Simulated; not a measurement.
# NaCl (model cell, started as NiAs type): phonons and vibrational spectra, part 2 of 2

Wanted: phonon frequencies of NaCl (model cell, started as NiAs type) and what follows from them.

DFT PBEsol, scalar-relativistic, plane waves, PAW.

So far. Step 3 (Relaxation): Little changed from the start: no atom moved by 0.005 Å and no cell edge by 0.1 %. The relaxed cell has a = 3.885, c = 6.748 Å (conventional setting).

The structure was built from a prototype and need not be the compound's stable phase.

### Step 4. Tight relaxation

Phonons need a cell at rest on their own settings, so the relaxation is repeated with tight tolerances on forces and stress on the k mesh and occupations of the first response run.

input.yaml

```yaml
crystal:
  lattice:
    - [3.8849606516, 0.0, 0.0]
    - [-1.9424803258, 3.364474617, 0.0]
    - [0.0, 0.0, 6.7481349738]
  atoms:
    - { symbol: Na, position: [0.0, 0.0, 0.0] }
    - { symbol: Na, position: [0.0, 0.0, 0.5] }
    - { symbol: Cl, position: [0.3333333333, 0.6666666667, 0.25] }
    - { symbol: Cl, position: [0.6666666667, 0.3333333333, 0.75] }
kpoints:
  mp_grid: { grid: [6, 6, 4] }
hamiltonian:
  xc: pbesol
scf:
  occupations: { method: fixed }
output:
  forces: true
  stress: true
  eigenvalues: true
relax:
  adjacent_minimum: "off"
  f_tol: 0.001
  max_steps: 60
  cell: { stress_tol: 0.01 }
```

On the command line:

```sh
$ dft run input.yaml --threads 4 --pin off --max-ram 7168MiB --backend cpu --events-out ev --progress --plain --runs-dir out
```

Numbers of over 12 decimals in the logs are rounded to 6 here.

The log of the run:

```text
[...]
Crystal: 4 atoms, lattice volume = 88.204 Å³
Basis set: ecut = 420 eV, 1727 PW (Γ), exchange–correlation on 54×54×96 points (8 copies of the dense FFT grid, shifted against one another)
Bands: 20, of which v1, the nominal top of the filled ones, is band 16 counted from 1 (15 counted from 0)
Symmetry: 24 space group operations
[...]
k-points: 21 of 144
[...]
--- Relaxed structure (1 steps of the walk, 1 accepted, 1 SCFs on fresh bases) ---
[...]
cell:  # Å, volume = 88.2039 Å³
    - [3.884961, 0.0, 0.0]
    - [-1.942480, 3.364475, 0.0]
    - [0.0, 0.0, 6.7481349738]
  atoms:
    - { symbol: Na, position: [0.0, 0.0, 0.0] }
    - { symbol: Na, position: [0.0, 0.0, 0.5] }
    - { symbol: Cl, position: [0.333333, 0.666667, 0.25] }
    - { symbol: Cl, position: [0.666667, 0.333333, 0.750000] }
[key lines of the parts left out:]
SCF converged after 7 iterations
Free energy (F): -5080.471686 eV
Fermi energy:    1.266508 eV
P = ⅓ Tr σ = 0.0014 GPa (0.014 kbar)
```

Run time: 1.5 s. Hardware: 4 threads of Arm Neoverse V2, shared host; peak memory 0.35 GiB.

Little changed from the start: no atom moved by 0.005 Å and no cell edge by 0.1 %.

This step gave:

* pressure: 0.001350 GPa

The forces vanish by symmetry and the pressure is 0.001 GPa, within the tolerances set. The cell now holds 22.05 Å³/atom.

### Step 5. Response at finite wavevector

The mesh has a single point along some directions, so zone-edge points there are not solved. Linear response on a 2×2×1 q mesh gives force constants as far as a supercell of that size would.

input.yaml, the sections that differ from step 4:

```yaml
output:
  eigenvalues: true
phonons:
  method: dfpt
  dielectric: true
  rigid_motions: translations
  raman: true
  qmesh: [2, 2, 1]
  temperatures: { t_max: 1000, t_step: 50 }
  qpath:
    path:
      - [[0.0, 0.0, 0.0], [0.5, 0.0, 0.0], [0.33333333, 0.33333333, 0.0], [0.0, 0.0, 0.0], [0.0, 0.0, 0.5], [0.5, 0.0, 0.5], [0.33333333, 0.33333333, 0.5], [0.0, 0.0, 0.5]]
      - [[0.5, 0.0, 0.5], [0.5, 0.0, 0.0]]
      - [[0.33333333, 0.33333333, 0.5], [0.33333333, 0.33333333, 0.0]]
    npoints: 10
# crystal, kpoints, hamiltonian, scf: as in step 4
# relax: removed
```

The log of the run:

```text
Warning: phonons: the dynamical matrix that this run interpolates holds no multipole term above the dipole-dipole one, and a site of this crystal is no centre of inversion, so its interpolated transverse optical and acoustic branches and sound speeds can stay off near Gamma, and the density of states and the thermodynamics with them. What a run solves at a wave vector of phonons.qpoints, Gamma apart, where the deck admits one, is free of this, and under fd what a larger phonons.supercell samples
[...]
Crystal: 4 atoms, lattice volume = 88.204 Å³
Basis set: ecut = 420 eV, 1727 PW (Γ), exchange–correlation on 54×54×96 points (8 copies of the dense FFT grid, shifted against one another)
Bands: 20, of which v1, the nominal top of the filled ones, is band 16 counted from 1 (15 counted from 0)
Symmetry: 24 space group operations
k-points: 47 of 144 (irreducible under 2 space group operations, time reversal used)
[...]
SCF iter   1: F=—  HF=-5080.478799 eV  |F-HF|=—  |Δ(HF+E_count)|=         —  Δρ=3.09e-3  dr2=9.34e-3  ethr=1.77e-3  ⟨swp⟩=4.7  Hψ=3437  notcnv=0  defer=91
[...]
SCF iter   9: F=-5080.471686 eV  HF=-5080.471686 eV  |F-HF|=8.19e-12  |Δ(HF+E_count)|=  2.31e-10  Δρ=9.76e-8  dr2=9.21e-12  ethr=1.00e-12  ⟨swp⟩=4.6  Hψ=4981  notcnv=0
SCF 1 converged in 9 iterations: F = -5080.471686 eV  dr2 = 9.21e-12
[...]
DFPT response loops at Γ: preconditioner auto → Resta (q_TF=auto, 2.304 Å⁻¹)  ε∞=3.5 (no band partly filled); β = 1.00, the filter's whole step (`scf.mixing.beta` (0.50) is not read by the response loops at its default; to damp them type it under 1.00, their step now; it binds the ground state too); Broyden in place of MSR1
── the response to a field inside a basis, on 8×8×4 k-points: an SCF that follows is theirs, and a resumed run solves both again ──
Bands: 17, of which v1, the nominal top of the filled ones, is band 16 counted from 1 (15 counted from 0)
k-points: 40 of 256 (irreducible under 8 space group operations)
[...]
Eigensolver: Dense (40 Hₖ)
SCF iter   1: F=—  HF=-5080.467039 eV  |F-HF|=—  |Δ(HF+E_count)|=         —  Δρ=1.13e-4  dr2=1.67e-6  ethr=1.00e-1
[...]
SCF iter   5: F=-5080.467043 eV  HF=-5080.467043 eV  |F-HF|=5.46e-12  |Δ(HF+E_count)|=  1.16e-10  Δρ=8.01e-8  dr2=6.49e-12  ethr=1.00e-12
SCF 1 converged in 5 iterations: F = -5080.467043 eV  dr2 = 6.49e-12
DFPT response loops at Γ: preconditioner auto → none (the input reference at scf.mixing.eps_inf says where Resta's filter doesn't serve); β = 0.50; Broyden in place of MSR1
[...]
NSCF: frozen V_eff on 21 k-points
[...]
DFPT response loops at q = (0, -0.5, 0) (fractional): preconditioner auto → Resta (q_TF=auto, 2.304 Å⁻¹)  ε∞=3.5 (no band partly filled); β = 1.00, the filter's whole step (`scf.mixing.beta` (0.50) is not read by the response loops at its default; to damp them type it under 1.00, their step now; it binds the ground state too); Broyden in place of MSR1
SCF converged after 9 iterations
Free energy (F): -5080.471686 eV
[...]
Internal energy: -5080.471686 eV  (E = F + TS)
E sigma→0 (E₀):  -5080.471686 eV
Fermi energy:    1.266506 eV
[...]
--- Band table (eV; the first three rows and the last of 47) ---
  k-point 0: bands = [... 12 lower, 1.0471, 1.0471, 1.2665, 1.2665, 6.1653, 8.4293, 11.2382, 11.3952]
  k-point 1: bands = [... 12 lower, 1.0782, 1.0782, 1.2333, 1.2333, 6.6573, 8.2953, 11.0502, 11.0552]
  k-point 2: bands = [... 12 lower, 1.1547, 1.1547, 1.1547, 1.1547, 7.6437, 7.6437, 10.8088, 10.8088]
  k-point 46: bands = [... 12 lower, 0.2399, 0.4597, 0.6040, 0.7587, 8.8623, 9.6507, 9.9913, 10.5358]
--- Phonons (Γ-DFPT): 4 representative perturbations + reference, on 47 of 144 k-points (Σ response iterations 13) ---
  k mesh reduced under 2 symmetry operations, with k and −k counted as one. Each operation leaves every solved perturbation unchanged. A smaller set is not considered because the run solves the response to a homogeneous field
  ASR residual: 1.469e-4 → 0.000e0 eV/Å²; symmetrization residual: 7.917e-6 eV/Å²
  ASR residual per site (eV/Å²): 2.79e-5 2.79e-5 1.47e-4 1.47e-4
  Γ frequencies (cm⁻¹): 0.00 0.00 0.00 110.51 110.51 118.08 118.08 161.95 161.95 171.13 171.38 240.43
  ε∞ (high-frequency dielectric tensor):
        2.565102     0.000000     0.000000
        0.000000     2.565102     0.000000
        0.000000     0.000000     2.563110
  ε⁰ (static dielectric tensor: ions relaxed, cell fixed):
        6.125730    -0.000000    -0.000000
       -0.000000     6.125730    -0.000000
       -0.000000    -0.000000     5.943116
  ε⁰ − ε∞ (ionic part):
        3.560628    -0.000000    -0.000000
       -0.000000     3.560628    -0.000000
       -0.000000    -0.000000     3.380006
  softest optical mode at Γ: 110.51 cm⁻¹; the repairs (sum rule, projections) moved no ω² at Γ by more than (1.50 cm⁻¹)²
  Born effective charges Z* (e; rows j = field, columns β = displacement):
    site 0:
         1.08043   -0.00000   -0.00000
         0.00000    1.08043    0.00000
         0.00000    0.00000    1.11394
    site 1:
         1.08043   -0.00000    0.00000
         0.00000    1.08043   -0.00000
        -0.00000   -0.00000    1.11394
    site 2:
        -1.08043   -0.00000    0.00000
         0.00000   -1.08043    0.00000
         0.00000    0.00000   -1.11394
    site 3:
        -1.08043    0.00000    0.00000
        -0.00000   -1.08043    0.00000
         0.00000    0.00000   -1.11394
  Z* charge neutrality: 1.030e-3 e pre-enforcement
  solved inside a basis spanned on kpoints, on 8×8×4 k-points: ε∞ is read to err by 5.2e-3, Z* by 1.0e-2 e (field_mesh: kpoints solves on kpoints); Z* is corrected for what the basis lacks
  Raman tensors (in the event stream and the table raman_tensors.tsv): an entry may err by 8.4e-4 Å², one of the second-order susceptibility by 4.4e-21 pm/V (basis, points and sum rule); their sum over the sites missed zero by 5.551e-17 Å² ahead of its enforcement
  optical modes at Γ without the LO–TO term, one row a degenerate level:
      ω (cm⁻¹)  modes    IR ((D/Å)²/amu)  static Raman (Å⁴/amu)  depolarisation
        110.51      2             0.0000                 0.0686           0.750
        118.08      2             0.0000                 0.0000               —
        161.95      2             7.7245                 0.0000               —
        171.13      1             0.0000                 0.0000               —
        171.38      1             4.1055                 0.0000               —
        240.43      1             0.0000                 0.0000               —
  optical modes at Γ + LO–TO along q̂ = [1.0000, 0.0000, 0.0000]:
      ω (cm⁻¹)  modes    IR ((D/Å)²/amu)  static Raman (Å⁴/amu)  depolarisation
        110.51      2             0.0000                 0.0686           0.750
        118.08      2             0.0000                 0.0000               —
        161.95      1             3.8623                 0.0000               —
        171.13      1             0.0000                 0.0000               —
        171.38      1             4.1055                 0.0000               —
        240.43      1             0.0000                 0.0000               —
        250.28      1             3.8623                 0.0000               —
  optical modes at Γ + LO–TO along q̂ = [0.0000, 1.0000, 0.0000]:
      ω (cm⁻¹)  modes    IR ((D/Å)²/amu)  static Raman (Å⁴/amu)  depolarisation
        110.51      2             0.0000                 0.0686           0.750
        118.08      2             0.0000                 0.0000               —
        161.95      1             3.8623                 0.0000               —
        171.13      1             0.0000                 0.0000               —
        171.38      1             4.1055                 0.0000               —
        240.43      1             0.0000                 0.0000               —
        250.28      1             3.8623                 0.0000               —
  optical modes at Γ + LO–TO along q̂ = [0.0000, 0.0000, 1.0000]:
      ω (cm⁻¹)  modes    IR ((D/Å)²/amu)  static Raman (Å⁴/amu)  depolarisation
        110.51      2             0.0000                 0.0686           0.750
        118.08      2             0.0000                 0.0000               —
        161.95      2             7.7245                 0.0000               —
        171.13      1             0.0000                 0.0000               —
        240.43      1             0.0000                 0.0000               —
        260.97      1             4.1055                 0.0000               —
--- Phonons (arbitrary-q DFPT): 2 irreducible q on the 2×2×1 mesh ---
  q = [0.0000, 0.0000, 0.0000] (star 1, of the zone-centre solve; hermiticity 4.54e-6, symmetrization 5.05e-7): -0.00 -0.00 0.00 110.51 110.51 118.08 118.08 161.95 161.95 171.13 171.38 240.43
  q = [0.0000, -0.5000, 0.0000] (star 3, 6 solved perturbations in 258 linear systems a pass and spin channel, the states on 47 of 144 k-point pairs; hermiticity 3.82e-6, symmetrization 1.97e-13): 75.24 101.05 115.93 122.12 127.90 137.71 138.63 167.98 169.27 174.23 191.02 217.60
  sum rule: each row above includes the acoustic sum rule's correction from the zone centre's row sums; it moved no ω² by more than (1.06 cm⁻¹)²
  mesh force constants: q→R imaginary residual 1.15e-17; ASR residual 1.469e-4 → 0.000e0 eV/Å²; symmetrization residual 2.665e-15 eV/Å²
  interpolated dispersion: 94 rows × 12 modes
  density of states and harmonic sums: on the 18×18×9 q-mesh, interpolated from the force constants of a 2×2×1 supercell (with the dipole–dipole term)
  largest difference from the sums on the solved wave vectors: F 1.48e-1 eV, S 2.12e-4 and C_V 6.44e-5 eV/K
  zero-point energy: 0.106090 eV/cell   skipped modes (ω ≤ 0): 3   left out of the sums: 8.57e-5 of the cell's modes: C_V's classical limit lies that fraction below 3 k_B per atom; for a crystal, a wire or a layer, F and S can be off by more, and a phonons.interpolated_qmesh denser along its periods is the remedy for the sampling
```

The job ended after 2.2 min (4 threads; peak memory 1.1 GiB).

In the SCF lines HF is the Harris–Foulkes energy and dr2 the Hartree energy of the density residual, in eV; the loop may stop once dr2 is under the threshold and the program's other checks hold. Hψ counts applications of the Hamiltonian.

This step gave:

- sum-rule residual before enforcement: 1.47e-4 eV/Å²
- miss of the charge sum rule: 0.001030 e
- estimated error of the dielectric tensor: 0.005159
- estimated error of the Born charges: 0.01015 e
- point group: 6/mmm
- highest optical mode at the zone centre (no LO-TO term): 240.4 cm⁻¹
- lowest optical zone-centre mode: 110.5 cm⁻¹
- mean high-frequency dielectric constant: 2.564
- largest Born charge (third of the trace): 1.092 e
- mean static dielectric constant: 6.065
- top of the zone-centre spectrum with the field: 261.0 cm⁻¹
- lowest mode on the q mesh (acoustic modes at Γ apart): 75.24 cm⁻¹
- highest frequency at a solved wavevector (no LO-TO term at Γ): 240.4 cm⁻¹

Optical modes at the zone centre, without and with the macroscopic field of the longitudinal modes; each column is sorted by frequency, so a row need not hold one and the same mode. Modes with and without the field, by row:

| rank among optical modes | no field (cm⁻¹) | q along (1, 0, 0) (cm⁻¹) | q along (0, 0, 1) (cm⁻¹) |
| --- | --- | --- | --- |
| 1 | 110.5 | 110.5 | 110.5 |
| 2 | 110.5 | 110.5 | 110.5 |
| 3 | 118.1 | 118.1 | 118.1 |
| 4 | 118.1 | 118.1 | 118.1 |
| 5 | 161.9 | 161.9 | 161.9 |
| 6 | 161.9 | 171.1 | 161.9 |
| 7 | 171.1 | 171.4 | 171.1 |
| 8 | 171.4 | 240.4 | 240.4 |
| 9 | 240.4 | 250.3 | 261 |

Born charge (rows field, columns displacement) (e), principal values of the symmetric part by kind of site:

| atom | atoms with these values | low | middle | high | mean |
| --- | --- | --- | --- | --- | --- |
| Na1 | 2 | 1.08 | 1.08 | 1.11 | 1.09 |
| Cl3 | 2 | -1.11 | -1.08 | -1.08 | -1.09 |

In full for Na1:

```
1.08 0.00 0.00
0.00 1.08 0.00
0.00 0.00 1.11
```

High-frequency dielectric tensor:

```
2.57 0.00 0.00
0.00 2.57 0.00
0.00 0.00 2.56
```

Static dielectric tensor (ions relaxed, fixed cell):

```
6.13 0.00 0.00
0.00 6.13 0.00
0.00 0.00 5.94
```

Transverse modes. Infrared lines, with heights relative to the strongest:

| position (cm⁻¹) | lines merged | relative intensity |
| --- | --- | --- |
| 110 | 1 | 0.0 |
| 118 | 1 | 0.0 |
| 162 | 1 | 100 |
| 171 | 2 | 53 |
| 240 | 1 | 0.0 |

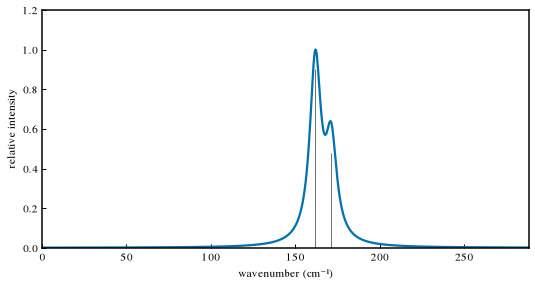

The infrared spectrum, broadened with Lorentzians of width 8 cm⁻¹; bars mark the lines.

Activity x (w_L - w)^4 (n + 1)/w, 532 nm, 300 K; modes without the macroscopic field alone. Raman lines, with heights relative to the strongest:

| position (cm⁻¹) | lines merged | relative intensity |
| --- | --- | --- |
| 110 | 1 | 100 |
| 118 | 1 | 0.0 |
| 162 | 1 | 0.0 |
| 171 | 2 | 0.0 |
| 240 | 1 | 0.0 |

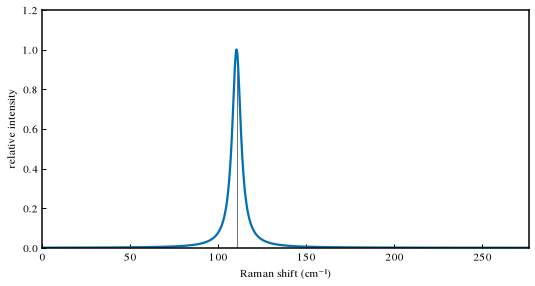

The Raman spectrum, broadened with Lorentzians of width 6 cm⁻¹; bars mark the lines.

Frequencies (cm⁻¹) solved at each irreducible wavevector; negative means imaginary. Frequencies by wavevector, by row:

| q in reciprocal lattice units | star | mode 1 | mode 2 | mode 3 | mode 4 | mode 10 | mode 11 | mode 12 |
| --- | --- | --- | --- | --- | --- | --- | --- | --- |
| 0 0 0 | 1 | 0 | 0 | 0 | 110.5 | 171.1 | 171.4 | 240.4 |
| 0 -0.5 0 | 3 | 75.2 | 101 | 115.9 | 122.1 | 174.2 | 191 | 217.6 |

Symmetry leaves 2 wavevectors to solve. The lowest mode among them, the acoustic zeros apart, lies at q = (0, -0.5, 0) and is real, 75.2 cm⁻¹.

### Step 6. Isotope substitution

An isotope changes the mass and not the force constants, so no new electronic calculation is needed; the shifts show which modes move this element.

The same force constants with the mass of Cl changed from 35.450 to 36.966 u (phonopy, no LO-TO term). Both lists are sorted by frequency; levels can cross, so a row need not hold one and the same mode. Modes under 3 cm⁻¹ are left out. Isotope shifts, by row:

| q | rank | natural mass (cm⁻¹) | changed mass (cm⁻¹) |
| --- | --- | --- | --- |
| 0 0 0 | 4 | 110.5 | 108.2 |
| 0 0 0 | 5 | 110.5 | 108.2 |
| 0 0 0 | 6 | 118.1 | 118.1 |
| 0 0 0 | 7 | 118.1 | 118.1 |
| 0 0 0 | 8 | 161.9 | 160.6 |
| 0 0 0 | 9 | 161.9 | 160.6 |
| 0 0 0 | 10 | 171.1 | 167.6 |
| 0 0 0 | 11 | 171.4 | 170 |
| 0 0 0 | 12 | 240.4 | 240.4 |
| 0 -0.5 0 | 1 | 75.24 | 74.41 |
| 0 -0.5 0 | 2 | 101 | 100 |
| 0 -0.5 0 | 3 | 115.9 | 113.5 |
| 0 -0.5 0 | 4 | 122.1 | 119.6 |
| 0 -0.5 0 | 5 | 127.9 | 127.9 |
| 0 -0.5 0 | 6 | 137.7 | 135.6 |
| 0 -0.5 0 | 7 | 138.6 | 138.4 |
| 0 -0.5 0 | 8 | 168 | 165.8 |
| 0 -0.5 0 | 9 | 169.3 | 166.3 |
| 0 -0.5 0 | 10 | 174.2 | 172.7 |
| 0 -0.5 0 | 11 | 191 | 190.4 |
| 0 -0.5 0 | 12 | 217.6 | 217.1 |

A mode of this element alone would shift by -2.07 %. The highest zone-centre frequency without the field goes from 240.4 to 240.4 cm⁻¹ (+0.0 %). The product of the frequency ratios over all optical modes at Γ is 0.916; the product rule, (m/m′)^(3k/2) (M′/M)^(3/2) with k = 2 such atoms and M the mass of the cell, gives 0.916.

### Step 7. Results

```
space group after relaxation (within 0.01 Å)            : P6_3/mmc
volume per atom                                         : 22.1 Å³
gap on the k-mesh                                       : 4.90 eV
highest optical mode at the zone centre (no LO-TO term) : 240 cm⁻¹
top of the zone-centre spectrum with the field          : 261 cm⁻¹
lowest optical zone-centre mode                         : 111 cm⁻¹
mean high-frequency dielectric constant                 : 2.56
mean static dielectric constant                         : 6.06
largest Born charge (third of the trace)                : 1.09 e
lowest mode on the q mesh (acoustic modes at Γ apart)   : 75.2 cm⁻¹
imaginary modes on the 2×2×1 q mesh                     : none
```

The structure is a minimum as far as tested: no mode is imaginary at the 2 irreducible wavevectors of the 2×2×1 mesh, and the softest away from the acoustic zeros lies at 75 cm⁻¹. Without the field, the optical modes at Γ span 111 to 240 cm⁻¹. With the macroscopic field of the longitudinal modes the top of the zone-centre spectrum lies at 261 cm⁻¹, against 240 cm⁻¹ without it. Lattice motion raises the mean dielectric constant from 2.564 to 6.065. The strongest infrared line is at 162 cm⁻¹. Averaged over orientations, the strongest Raman line at 532 nm and 300 K is at 110 cm⁻¹. The q mesh is too sparse to interpolate, so only the solved wavevectors are given. The program warns that the interpolation holds no quadrupole term, so branches close to Γ can be off in this crystal. The starting cell was built on a prototype and not taken from a measurement, so the phase need not exist. These are harmonic frequencies at zero temperature: anharmonic shifts, linewidths and thermal expansion are left out.

[Logs are printed without paths, hosts, clocks, repeated set-up lines and the standing remarks that a program may print on its own settings, such as how far it seeks lower states.]

[Hosts, paths, dates, database ids (printed as entryN), source tags and the programs' standing remarks are cut or masked in the printed files.]
